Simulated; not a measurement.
**Nudged elastic band, with input and output: B$_{9}$HN$_{9}$O$_{2}$ (part 1 of 4)**

B$_{9}$HN$_{9}$O$_{2}$ (slab, 21 atoms in the cell), computed with DFT PBE, scalar-relativistic, plane waves, PAW, spin-polarised.

It belongs to a series of runs on one base structure; here: band between the two ends.

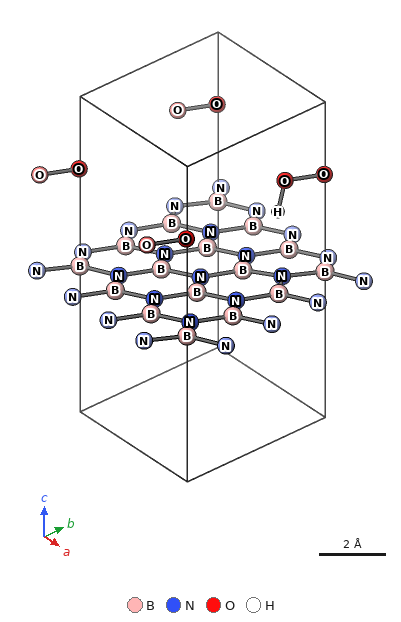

The input geometry (ball-and-stick view of the cell of the calculation, with the vacuum cut short, seen slightly off an axis; neighbours outside the cell are drawn fainter). An atom can appear more than once, as a periodic image.

**Results in brief**

| quantity | value |
| --- | --- |
| outcome | converged |
| barrier, forward | 0.059 eV |
| barrier, backward | 0.059 eV |
| electrons treated | 85 |
| hardware | 2 threads of Intel Xeon (Granite Rapids), 16 GiB of memory available, shared host |
| wall time | 10 min (CPU time 19 min) |
| peak memory | 2.5 GiB |

**Input**
```yaml
crystal:
  lattice:
    - [7.53, 0.0, 0.0]
    - [-3.765, 6.521171, 0.0]
    - [0.0, 0.0, 12.0]
  atoms:
    - { symbol: B, position: [-0.00098575, -0.00164068, 0.07265591] }
    - { symbol: "N", position: [0.220665, 0.10818756, 0.06908107] }
    - { symbol: B, position: [-0.00156226, 0.33019343, 0.06931318] }
    - { symbol: "N", position: [0.22054246, 0.44144479, 0.06916255] }
    - { symbol: B, position: [-0.00107143, 0.66318361, 0.07154999] }
    - { symbol: "N", position: [0.220558, 0.7747792, 0.06975316] }
    - { symbol: B, position: [0.33173175, -0.00277767, 0.06947119] }
    - { symbol: "N", position: [0.55388814, 0.10813588, 0.06911073] }
    - { symbol: B, position: [0.33139981, 0.33019698, 0.06925476] }
    - { symbol: "N", position: [0.55386992, 0.44146582, 0.06993621] }
    - { symbol: B, position: [0.33154364, 0.66345742, 0.06937367] }
    - { symbol: "N", position: [0.55385375, 0.77477957, 0.0698253] }
    - { symbol: B, position: [0.66512813, -0.00277451, 0.06955124] }
    - { symbol: "N", position: [0.88715828, 0.10817763, 0.06924017] }
    - { symbol: B, position: [0.6648788, 0.33012286, 0.069684] }
    - { symbol: "N", position: [0.88723162, 0.44145843, 0.06994658] }
    - { symbol: B, position: [0.6639007, 0.66319283, 0.07156051] }
    - { symbol: "N", position: [0.88715317, 0.7746681, 0.07750258] }
    - { symbol: O, position: [0.99730547, 0.99419945, 0.3341346], spin: 0.41 }
    - { symbol: O, position: [0.89450738, 0.78939282, 0.33406831], spin: 0.13 }
    - { symbol: H, position: [0.87605983, 0.75263885, 0.25332368] }
magnetization:
  spin_polarized: true
basis:
  ecutwfc: 420.0
kpoints:
  mp_grid: { grid: [2, 2, 1] }
hamiltonian:
  xc: pbe
scf:
  occupations: { method: gaussian, width: 0.02 }
  lower_state_search: "off"
neb:
  images: 7
  f_tol: 0.05
  initial_path: idpp
  max_iterations: 35
  spring: 1.0
  final_atoms:
    - { symbol: B, position: [-0.00153854, -0.00277451, 0.06955124] }
    - { symbol: "N", position: [0.22049161, 0.10817763, 0.06924017] }
    - { symbol: B, position: [-0.00178787, 0.33012286, 0.069684] }
    - { symbol: "N", position: [0.22056495, 0.44145843, 0.06994658] }
    - { symbol: B, position: [-0.00276597, 0.66319283, 0.07156051] }
    - { symbol: "N", position: [0.2204865, 0.7746681, 0.07750258] }
    - { symbol: B, position: [0.33234758, -0.00164068, 0.07265591] }
    - { symbol: "N", position: [0.55399833, 0.10818756, 0.06908107] }
    - { symbol: B, position: [0.33177107, 0.33019343, 0.06931318] }
    - { symbol: "N", position: [0.55387579, 0.44144479, 0.06916255] }
    - { symbol: B, position: [0.3322619, 0.66318361, 0.07154999] }
    - { symbol: "N", position: [0.55389133, 0.7747792, 0.06975316] }
    - { symbol: B, position: [0.66506508, -0.00277767, 0.06947119] }
    - { symbol: "N", position: [0.88722147, 0.10813588, 0.06911073] }
    - { symbol: B, position: [0.66473314, 0.33019698, 0.06925476] }
    - { symbol: "N", position: [0.88720325, 0.44146582, 0.06993621] }
    - { symbol: B, position: [0.66487697, 0.66345742, 0.06937367] }
    - { symbol: "N", position: [0.88718708, 0.77477957, 0.0698253] }
    - { symbol: O, position: [1.3306388, 0.99419945, 0.3341346] }
    - { symbol: O, position: [1.22784071, 0.78939282, 0.33406831] }
    - { symbol: H, position: [1.20939316, 0.75263885, 0.25332368] }
  order_check: true
```

Command:
```bash
dft run input.yaml --threads 2 --pin off --max-ram 5120MiB --backend cpu --events-out ev --progress --plain --runs-dir out
```

**What the program printed**
```
Warning: neb: disabling space-group detection — the band's intermediate images generally break the endpoint symmetry, so no spatial operation reduces the k-mesh or symmetrises the density, except that a semilocal band can use its path's symmetry ahead of convergence; time reversal is kept, so that k and −k are solved as one point where they differ and the mesh holds both, and exact exchange and, on two spinor components, a DFT+U term hold to it where the run has them: on two components no moment then forms, and a state that bears one, which a typed moment (crystal.atoms[].spin; refused beside efield: under a hybrid functional) reaches, can lie lower, under hf by electronvolts; crystal.symmetry.detect: false (a key that needs symmetry detection or time reversal refuses this as the deck is read) with time_reversal: false beside it drops time reversal too
Engine: dft, x86_64-unknown-linux-gnu
Pseudopotentials: kind: paw
Pseudopotential: B, paw, valence charge 3, recommended cutoff 420 eV (normal), B.paw
Pseudopotential: N, paw, valence charge 5, recommended cutoff 420 eV (normal), N.paw
Pseudopotential: O, paw, valence charge 6, recommended cutoff 420 eV (normal), O.paw
Pseudopotential: H, paw, valence charge 1, recommended cutoff 420 eV (normal), H.paw
Functional definition: PBE
  parameter kappa = 0.804
  parameter beta = 0.06672455060314922
  exchange = pbe_x(kappa = kappa, mu = beta*pi^2/3)
  correlation = pbe_c(beta = beta)
parallel-image band execution: 2 concurrent image workers
NEB image 0
Crystal: 21 atoms, lattice volume = 589.253 Å³
Basis set: ecut = 420 eV, 11561 PW (Γ), exchange–correlation on 108×108×162 points (8 copies of the dense FFT grid, shifted against one another)
Bands: 64, of which v1, the nominal top of the filled ones, is band 43 counted from 1 (42 counted from 0)
Symmetry: 1 space group operations
k-points: 4
Non-local potential: B, projectors of the file, l = 0: 2, l = 1: 2, l = 2: 1
Non-local potential: N, projectors of the file, l = 0: 2, l = 1: 2, l = 2: 1
Non-local potential: O, projectors of the file, l = 0: 2, l = 1: 2, l = 2: 1
Non-local potential: H, projectors of the file, l = 0: 2, l = 1: 1
PAW form: soft (Blöchl's): semilocal exchange-correlation on the pseudo side does not see the compensation charge
PAW one-centre angular grid: B, 110 points (default); XC on 64 Gauss nodes
PAW one-centre angular grid: N, 110 points (default); XC on 64 Gauss nodes
PAW one-centre angular grid: O, 110 points (default); XC on 64 Gauss nodes
PAW one-centre angular grid: H, 110 points (default); XC on 64 Gauss nodes
Starting moments: Σ|m| = 0.54 μB on 2 of 21 sites
Initial wavefunctions: pseudopotential atomic-orbital guess
Functional: x = pbe(κ = 0.804, μ = 0.2195149727645171), c = pbe(β = 0.06672455060314922)
SCF iter   1: F=—  HF=-6044.443276 eV  |F-HF|=—  |Δ(HF+E_count)|=         —  Δρ=4.75e-2 (↑4.75e-2 ↓4.65e-2)  dr2=4.83e1  dr2_m=5.29e-1  M=1.000 μB ∫|m|=1.017 μB  β_m=1.00  ethr=3.10e-3  ⟨swp⟩=7.8  Hψ=2445  notcnv=0  defer=3
preconditioner: auto → Resta (q_TF=auto, 1.976 Å⁻¹)  ε∞=1.7  [insulator: Δε(μ)=0.460 eV  Ē_g=16.382 eV  σ=0.020 eV  W_gap=1.00  n_scr=84 (ndim 8)  ℏωp=13.9 eV  f_vac=0.588  D(μ)=0.00/eV (n_scr^D=0)  ε∞_Penn≈1.7  vacuum switching on, ρ_ref=1.9e-2 e/Å³]
spin=Collinear: Resta preconditioning applied to the charge; magnetization (m = ρ↑ − ρ↓) channel mixes plain (no charge-response kernel on spin).
SCF iter   2: F=—  HF=-6031.524747 eV  |F-HF|=—  |Δ(HF+E_count)|=    1.29e1  Δρ=2.26e-2 (↑2.26e-2 ↓2.25e-2)  dr2=1.07e1  dr2_m=1.14e-2  M=1.000 μB ∫|m|=1.049 μB  β_m=1.00  ethr=3.10e-3  ⟨swp⟩=2.5  Hψ=1053  notcnv=0  defer=126
SCF iter   3: F=—  HF=-6028.191120 eV  |F-HF|=—  |Δ(HF+E_count)|=    3.33e0  Δρ=1.13e-2 (↑1.13e-2 ↓1.12e-2)  dr2=1.74e0  dr2_m=5.40e-4  M=1.000 μB ∫|m|=1.058 μB  β_m=1.00  ethr=3.10e-3  ⟨swp⟩=3.4  Hψ=990  notcnv=0  defer=121
SCF iter   4: F=—  HF=-6027.688596 eV  |F-HF|=—  |Δ(HF+E_count)|=   5.03e-1  Δρ=2.25e-3 (↑2.12e-3 ↓2.25e-3)  dr2=4.98e-2  dr2_m=3.00e-4  M=1.000 μB ∫|m|=1.056 μB  β_m=0.30  ethr=2.05e-3  ⟨swp⟩=3.2  Hψ=992  notcnv=0  defer=119
SCF iter   5: F=—  HF=-6027.711382 eV  |F-HF|=—  |Δ(HF+E_count)|=   2.28e-2  Δρ=1.26e-3 (↑1.23e-3 ↓1.26e-3)  dr2=1.73e-2  dr2_m=4.02e-5  M=1.000 μB ∫|m|=1.056 μB  β_m=1.00  ethr=5.86e-5  ⟨swp⟩=2.2  Hψ=726  notcnv=0  defer=119
SCF iter   6: F=—  HF=-6027.725636 eV  |F-HF|=—  |Δ(HF+E_count)|=   1.43e-2  Δρ=3.00e-4 (↑3.00e-4 ↓2.68e-4)  dr2=1.14e-3  dr2_m=9.50e-6  M=1.000 μB ∫|m|=1.056 μB  β_m=1.00  ethr=2.03e-5  ⟨swp⟩=2.0  Hψ=755  notcnv=0  defer=119
SCF iter   7: F=—  HF=-6027.730470 eV  |F-HF|=—  |Δ(HF+E_count)|=   4.83e-3  Δρ=1.39e-4 (↑1.39e-4 ↓1.20e-4)  dr2=1.79e-4  dr2_m=8.15e-6  M=1.000 μB ∫|m|=1.056 μB  β_m=0.30  ethr=1.35e-6  ⟨swp⟩=2.4  Hψ=724  notcnv=0  defer=119
SCF iter   8: F=—  HF=-6027.733012 eV  |F-HF|=—  |Δ(HF+E_count)|=   2.54e-3  Δρ=5.84e-5 (↑5.84e-5 ↓5.68e-5)  dr2=2.12e-5  dr2_m=6.91e-6  M=1.000 μB ∫|m|=1.056 μB  β_m=1.00  ethr=2.11e-7  ⟨swp⟩=2.0  Hψ=737  notcnv=0  defer=119
SCF iter   9: F=—  HF=-6027.734282 eV  |F-HF|=—  |Δ(HF+E_count)|=   1.27e-3  Δρ=2.47e-5 (↑1.82e-5 ↓2.47e-5)  dr2=4.25e-6  dr2_m=1.33e-6  M=1.000 μB ∫|m|=1.057 μB  β_m=0.30  ethr=2.49e-8  ⟨swp⟩=3.0  Hψ=903  notcnv=0  defer=119
SCF iter  10: F=—  HF=-6027.734930 eV  |F-HF|=—  |Δ(HF+E_count)|=   6.48e-4  Δρ=2.02e-5 (↑1.92e-5 ↓2.02e-5)  dr2=1.51e-6  dr2_m=1.57e-6  M=1.000 μB ∫|m|=1.057 μB  β_m=1.00  ethr=5.00e-9  ⟨swp⟩=3.0  Hψ=837  notcnv=0  defer=119
SCF iter  11: F=—  HF=-6027.735245 eV  |F-HF|=—  |Δ(HF+E_count)|=   3.15e-4  Δρ=8.81e-6 (↑8.81e-6 ↓7.16e-6)  dr2=4.36e-7  dr2_m=1.76e-7  M=1.000 μB ∫|m|=1.057 μB  β_m=1.00  ethr=1.78e-9  ⟨swp⟩=3.0  Hψ=886  notcnv=0  defer=119
SCF iter  12: F=—  HF=-6027.735412 eV  |F-HF|=—  |Δ(HF+E_count)|=   1.67e-4  Δρ=8.59e-6 (↑5.61e-6 ↓8.59e-6)  dr2=4.00e-7  dr2_m=1.83e-7  M=1.000 μB ∫|m|=1.057 μB  β_m=0.30  ethr=5.13e-10  ⟨swp⟩=3.0  Hψ=886  notcnv=0  defer=119
Mixer restart at iter 12: flushing history
spin-set hold released at iteration 12 (site moments contracting): the magnetisation degrees of freedom join the quasi-Newton model from the next iteration; the mixer history was flushed
SCF iter  13: F=—  HF=-6027.735364 eV  |F-HF|=—  |Δ(HF+E_count)|=   4.75e-5  Δρ=7.33e-6 (↑7.27e-6 ↓7.33e-6)  dr2=1.71e-7  dr2_m=2.16e-7  M=1.000 μB ∫|m|=1.057 μB  β_m=0.65  ethr=4.71e-10  ⟨swp⟩=3.0  Hψ=886  notcnv=0  defer=119
SCF iter  14: F=—  HF=-6027.735452 eV  |F-HF|=—  |Δ(HF+E_count)|=   8.78e-5  Δρ=1.32e-5 (↑5.51e-6 ↓1.32e-5)  dr2=1.57e-6  dr2_m=1.85e-7  M=1.000 μB ∫|m|=1.057 μB  β_m=0.54  ethr=2.01e-10  ⟨swp⟩=4.0  Hψ=1126  notcnv=0  defer=119
iter 15 did not close the SCF: its close was put off for a magnetic moment that had not settled (scf_convergence_deferred on its scf_iter line)
SCF iter  15: F=-6027.735452 eV  HF=-6027.735452 eV  |F-HF|=2.48e-8  |Δ(HF+E_count)|=   2.99e-7  Δρ=4.21e-6 (↑4.21e-6 ↓2.82e-6)  dr2=3.32e-8  dr2_m=5.36e-8  M=1.000 μB ∫|m|=1.057 μB  β_m=0.68  ethr=1.18e-10  ⟨swp⟩=2.1  Hψ=1880  notcnv=0
iter 16 did not close the SCF: its close was put off for a magnetic moment that had not settled (scf_convergence_deferred on its scf_iter line)
SCF iter  16: F=-6027.735452 eV  HF=-6027.735452 eV  |F-HF|=1.56e-9  |Δ(HF+E_count)|=   4.16e-8  Δρ=1.34e-6 (↑9.59e-7 ↓1.34e-6)  dr2=3.93e-9  dr2_m=6.42e-9  M=1.000 μB ∫|m|=1.057 μB  β_m=0.84  ethr=3.91e-11  ⟨swp⟩=2.0  Hψ=1419  notcnv=0
SCF iter  17: F=-6027.735452 eV  HF=-6027.735452 eV  |F-HF|=3.06e-9  |Δ(HF+E_count)|=   4.72e-9  Δρ=4.78e-7 (↑4.78e-7 ↓3.93e-7)  dr2=3.61e-9  dr2_m=1.44e-10  M=1.000 μB ∫|m|=1.057 μB  ethr=4.62e-12  ⟨swp⟩=1.0  Hψ=1369  notcnv=0
SCF 1 converged in 17 iterations: F = -6027.735452 eV  dr2 = 3.61e-9
  greatest PAW one-centre occupation: 0.882 electrons in one spin orbital (limit 2), on the O atom at site 18 (counted from 0), in its partial waves of l = 0
NSCF: frozen V_eff on 4 k-points
NEB image 8
SCF iter   1: F=—  HF=-6044.443440 eV  |F-HF|=—  |Δ(HF+E_count)|=         —  Δρ=4.75e-2 (↑4.75e-2 ↓4.65e-2)  dr2=4.83e1  dr2_m=5.29e-1  M=1.000 μB ∫|m|=1.017 μB  β_m=1.00  ethr=3.10e-3  ⟨swp⟩=7.8  Hψ=2454  notcnv=0  defer=5
[...]
spin=Collinear: Resta preconditioning applied to the charge; magnetization (m = ρ↑ − ρ↓) channel mixes plain (no charge-response kernel on spin).
Mixer restart at iter 12: flushing history
spin-set hold released at iteration 12 (site moments contracting): the magnetisation degrees of freedom join the quasi-Newton model from the next iteration; the mixer history was flushed
NSCF: frozen V_eff on 4 k-points
NEB end point (image 0): max|allowed force component| = 1.124e-2 eV/Å (the criterion of neb.relax_end_points is 1.000e-2)
NEB end point (image 8): max|allowed force component| = 1.124e-2 eV/Å (the criterion of neb.relax_end_points is 1.000e-2)
NEB image 1
preconditioner: auto → Resta (q_TF=auto, 1.976 Å⁻¹)  ε∞=1.7  [insulator: Δε(μ)=0.462 eV  Ē_g=16.368 eV  σ=0.020 eV  W_gap=1.00  n_scr=84 (ndim 8)  ℏωp=13.9 eV  f_vac=0.586  D(μ)=0.00/eV (n_scr^D=0)  ε∞_Penn≈1.7  vacuum switching on, ρ_ref=1.9e-2 e/Å³]
spin=Collinear: Resta preconditioning applied to the charge; magnetization (m = ρ↑ − ρ↓) channel mixes plain (no charge-response kernel on spin).
Mixer restart at iter 8: flushing history
spin-set hold released at iteration 8 (site moments contracting): the magnetisation degrees of freedom join the quasi-Newton model from the next iteration; the mixer history was flushed
NEB image 2
preconditioner: auto → Resta (q_TF=auto, 1.976 Å⁻¹)  ε∞=1.7  [insulator: Δε(μ)=0.463 eV  Ē_g=16.352 eV  σ=0.020 eV  W_gap=1.00  n_scr=84 (ndim 8)  ℏωp=13.9 eV  f_vac=0.584  D(μ)=0.00/eV (n_scr^D=0)  ε∞_Penn≈1.7  vacuum switching on, ρ_ref=1.9e-2 e/Å³]
spin=Collinear: Resta preconditioning applied to the charge; magnetization (m = ρ↑ − ρ↓) channel mixes plain (no charge-response kernel on spin).
Mixer restart at iter 8: flushing history
spin-set hold released at iteration 8 (site moments contracting): the magnetisation degrees of freedom join the quasi-Newton model from the next iteration; the mixer history was flushed
NEB image 3
preconditioner: auto → Resta (q_TF=auto, 1.976 Å⁻¹)  ε∞=1.7  [insulator: Δε(μ)=0.463 eV  Ē_g=16.341 eV  σ=0.020 eV  W_gap=1.00  n_scr=84 (ndim 8)  ℏωp=13.9 eV  f_vac=0.582  D(μ)=0.00/eV (n_scr^D=0)  ε∞_Penn≈1.7  vacuum switching on, ρ_ref=1.9e-2 e/Å³]
spin=Collinear: Resta preconditioning applied to the charge; magnetization (m = ρ↑ − ρ↓) channel mixes plain (no charge-response kernel on spin).
Mixer restart at iter 8: flushing history
spin-set hold released at iteration 8 (site moments contracting): the magnetisation degrees of freedom join the quasi-Newton model from the next iteration; the mixer history was flushed
NEB image 4
preconditioner: auto → Resta (q_TF=auto, 1.976 Å⁻¹)  ε∞=1.7  [insulator: Δε(μ)=0.463 eV  Ē_g=16.334 eV  σ=0.020 eV  W_gap=1.00  n_scr=84 (ndim 8)  ℏωp=13.9 eV  f_vac=0.581  D(μ)=0.00/eV (n_scr^D=0)  ε∞_Penn≈1.7  vacuum switching on, ρ_ref=1.9e-2 e/Å³]
spin=Collinear: Resta preconditioning applied to the charge; magnetization (m = ρ↑ − ρ↓) channel mixes plain (no charge-response kernel on spin).
Mixer restart at iter 7: flushing history
spin-set hold released at iteration 7 (site moments contracting): the magnetisation degrees of freedom join the quasi-Newton model from the next iteration; the mixer history was flushed
NEB image 5
spin=Collinear: Resta preconditioning applied to the charge; magnetization (m = ρ↑ − ρ↓) channel mixes plain (no charge-response kernel on spin).
Mixer restart at iter 8: flushing history
spin-set hold released at iteration 8 (site moments contracting): the magnetisation degrees of freedom join the quasi-Newton model from the next iteration; the mixer history was flushed
```
